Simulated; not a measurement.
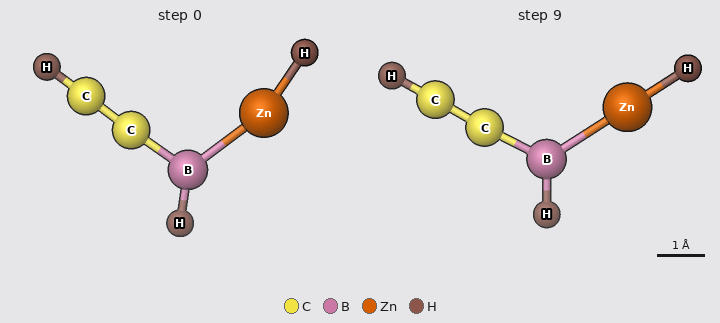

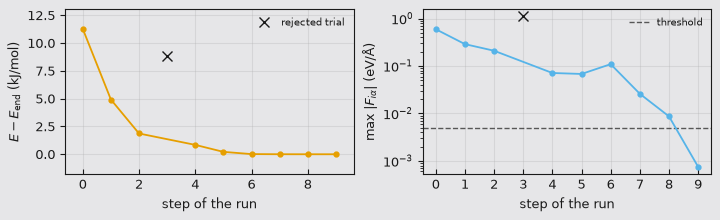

First and last geometry of a relaxation of C2H3BZn, with the history of the run. The picture is a ball-and-stick view, seen face on.

The start comes from GFN2-xTB.

The calculation used an electronic-structure code, RKS PBE0-D4/def2-TZVP.

The input:
```yaml
crystal:
  periodic: [false, false, false]
  atoms:
    - {symbol: C, position_ang: [-1.899530, 0.029420, -0.244170]}
    - {symbol: C, position_ang: [-0.828060, -0.107930, 0.306380]}
    - {symbol: B, position_ang: [0.512540, -0.256490, 0.937200]}
    - {symbol: Zn, position_ang: [1.928520, 0.181780, -0.483430]}
    - {symbol: H, position_ang: [-2.832730, 0.142050, -0.717440]}
    - {symbol: H, position_ang: [0.532090, -0.577770, 2.062170]}
    - {symbol: H, position_ang: [2.587170, 0.588930, -1.860710]}
basis:
  gaussian: {orbitals: def2-TZVP}
hamiltonian: {xc: pbe0, dispersion: d4}
relax: {f_tol: 0.005, max_steps: 150}
```

Launched with:
```bash
dft run in.yaml --threads 2 --pin off --events-out ev --progress --plain --max-ram 4352MiB
```

Did the run converge, and what did it change?

It converged. The energy falls by 11.3 kJ/mol in 8 accepted moves (9 points after the start). Largest force component: 0.6 eV/Å at the start, 0.00075 eV/Å at the end. The line search rejected the trial step at point 3 of the run, counted from 0. H7 moves most after the best rigid fit: 0.60 Å. Largest moves by element: H 0.60 Å, C 0.24 Å, B 0.23 Å, Zn 0.15 Å. Near-neighbour distances that change, for instance: B3–H6 1.170 → 1.198 Å, B3–Zn4 2.053 → 2.079 Å, Zn4–H7 1.580 → 1.557 Å, C1–H5 1.052 → 1.066 Å. Among the angles between lasting bonds that change: B3–Zn4–H7 161.0° → 179.9°, Zn4–B3–H6 135.4° → 122.9°, C2–B3–Zn4 107.8° → 120.0°.

```json
{"step": "0", "E − E(0), kJ/mol": "0.00", "largest force component, eV/Å": "0.5960", "note": ""}
{"step": "1", "E − E(0), kJ/mol": "-6.36", "largest force component, eV/Å": "0.2891", "note": ""}
{"step": "2", "E − E(0), kJ/mol": "-9.42", "largest force component, eV/Å": "0.2097", "note": ""}
{"step": "3", "E − E(0), kJ/mol": "-2.45", "largest force component, eV/Å": "1.1166", "note": "rejected"}
{"step": "4", "E − E(0), kJ/mol": "-10.44", "largest force component, eV/Å": "0.0712", "note": ""}
{"step": "5", "E − E(0), kJ/mol": "-11.07", "largest force component, eV/Å": "0.0680", "note": ""}
{"step": "6", "E − E(0), kJ/mol": "-11.27", "largest force component, eV/Å": "0.1094", "note": ""}
{"step": "7", "E − E(0), kJ/mol": "-11.28", "largest force component, eV/Å": "0.0260", "note": ""}
{"step": "8", "E − E(0), kJ/mol": "-11.29", "largest force component, eV/Å": "0.0087", "note": ""}
{"step": "9", "E − E(0), kJ/mol": "-11.29", "largest force component, eV/Å": "0.0008", "note": ""}
```

Cost: the PBE0-D4/def2-TZVP relaxation behind this (7 atoms in its input) needed 38 s (wall time) on 2 threads of Arm Neoverse V2. The host was shared, so the time is rough. The program was a development build.
